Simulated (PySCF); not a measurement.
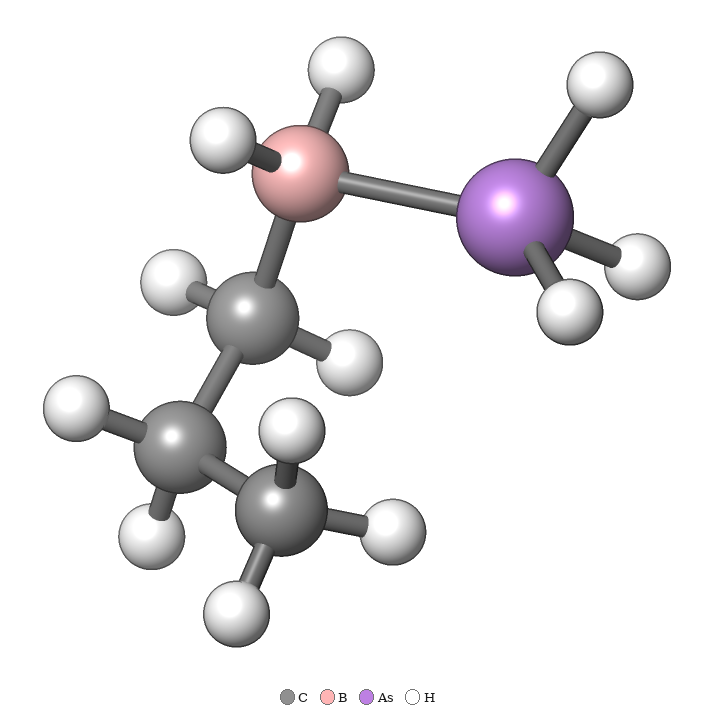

Computed geometry: GFN2-xTB optimisation. No frequency run is at hand to confirm it as a minimum. Properties computed with ωB97X-D/def2-SVPD, gas phase (PySCF 2.14.0). Excitations: vertical, linear response.

### Estimate the HOMO energy (Kohn–Sham orbital).

−9.76 eV.

### Estimate the dipole moment.

3.05 D.

### What is the LUMO energy (Kohn–Sham orbital)?

1.57 eV.

### Give the mean static polarisability at this level.

86.6 bohr³.

The geometry is semi-empirical. Around As, B such bond lengths and angles can be off by a tenth of an ångström or more and by several degrees, and values that hang on the shape move with them.

Cost: the TDDFT wB97X-D/def2-SVPD run behind this (17 atoms in its input) needed 41 s of wall time on one thread (processor not recorded).
